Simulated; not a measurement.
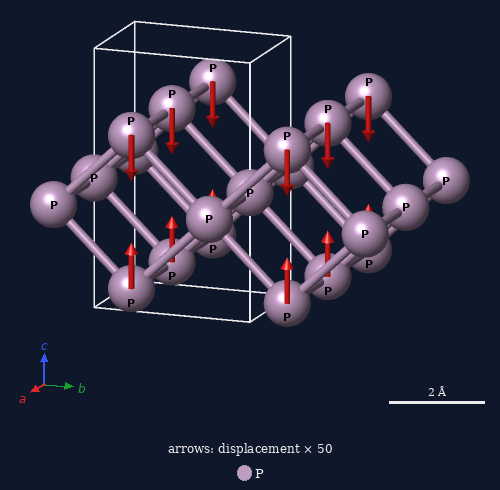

This is a relaxation of a crystal of P (a generated structure, set up in Pmmm). The starting structure is drawn; red arrows show the displacements (the part carried along by the change of the cell is left out), magnified 50 times.

Style: ball-and-stick. Shown: the cell of the calculation, repeated 2 × 2 × 1 with one cell outlined, slightly off an axis.

All numbers below come from an electronic-structure code, DFT PBE, scalar-relativistic, plane waves, PAW; settings changed.

The input:
```yaml
crystal:
  lattice:
    - [2.4211075278, 0.0, 0.0]
    - [0.0, 3.5183338429, 0.0]
    - [0.0, 0.0, 5.6520962272]
  atoms:
    - { symbol: P, position: [0.0, 0.5, 0.2044999233] }
    - { symbol: P, position: [0.0, 0.5, 0.7955000767] }
    - { symbol: P, position: [0.0, 0.0, 0.5] }
kpoints:
  mp_grid: { grid: [18, 14, 8] }
hamiltonian:
  xc: pbe
scf:
  occupations: { method: gaussian, width: 0.1 }
  initial_density: { chi_scale: 0.0 }
output:
  forces: true
  eigenvalues: true
  stress: true
relax:
  adjacent_minimum: "off"
  f_tol: 0.01
  max_steps: 80
  cell: { stress_tol: 0.05 }
accuracy: high
```

Command:
```bash
dft run input.yaml --threads 1 --pin off --max-ram 2560MiB --backend cpu --events-out ev --progress --plain --runs-dir out
```

What did the optimiser do to the structure, and how much energy did it gain?

After 3 accepted moves (4 points after the start) the energy has fallen by 2.5 meV per atom. The largest force component goes from 0.11 to 0.0063 eV/Å. Pressure: −0.24 GPa at the start and −0.01 GPa at the end. At 1 point the geometry stayed and the basis and grid were re-selected for the new cell (energy shift of less than 0.05 meV per atom at most each time). The largest moves relative to the cell, 0.020 Å, are those of P1 and P2. P1 goes along +c. Cell: a 2.421 → 2.401 Å (−0.8 %), b 3.518 → 3.591 Å (+2.1 %), c 5.652 → 5.601 Å (−0.9 %). Volume +0.3 %. Near-neighbour distances that change, for instance: P1–P1 2.421 → 2.401 Å, P1–P2 2.312 → 2.331 Å. Bond angles that change, for instance: P3–P1–P3 93.0° → 95.4°, P1–P3–P2 87.0° → 84.6°. The space group stays Pmmm (No. 47).

Timing: the run behind this (3 atoms in its input) took 65 s (wall time) on one thread of Arm Neoverse V2, with a peak memory of 0.48 GiB. The host was shared with other jobs. The program was a development build.
